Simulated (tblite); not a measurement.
```xyz
25
charge 0, multiplicity 1
C     3.5359    0.1615   -0.0026
C     3.0616   -0.4139   -1.1678
C     1.7025   -0.6069   -1.3437
C     0.7963   -0.2276   -0.3625
C    -0.6808   -0.4208   -0.5668
C    -1.3791   -1.1354    0.6158
C    -2.4077   -0.1433    1.1649
C    -2.7702    0.7070   -0.0481
C    -1.4180    0.9268   -0.7191
C     1.2847    0.3543    0.8024
C     2.6419    0.5450    0.9830
H     4.5962    0.3118    0.1376
H     3.7517   -0.7143   -1.9429
H     1.3410   -1.0592   -2.2568
H    -0.8264   -1.0090   -1.4769
H    -1.8842   -2.0319    0.2549
H    -0.6640   -1.4435    1.3778
H    -3.2711   -0.6421    1.6038
H    -1.9543    0.4886    1.9308
H    -3.2603    1.6417    0.2219
H    -3.4320    0.1477   -0.7121
H    -1.5080    1.2217   -1.7639
H    -0.8679    1.7090   -0.1932
H     0.5964    0.6612    1.5767
H     3.0048    0.9958    1.8958
```

What structure does this define?

Formula C₁₁H₁₄. As SMILES it reads `c1ccc(C2CCCC2)cc1`. Independent rings (smallest set): 1 of 5 members, 1 of 6 members, 1 of them aromatic. Coordination: 6 C trigonal planar; 5 C tetrahedral.

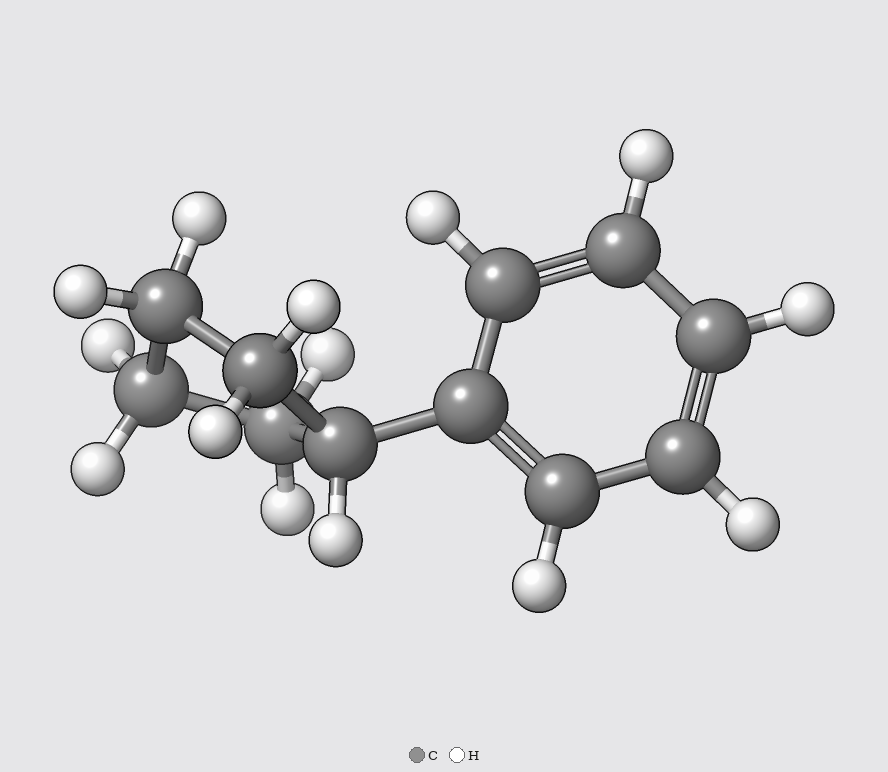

Figure made from data computed with tblite.

The GFN2-xTB harmonic vibrations run behind this (25 atoms in its input) needed 0.9 s of wall time on 2 threads of Intel Xeon 6975P-C, with a peak memory of 0.18 GiB. The host was shared with other jobs.
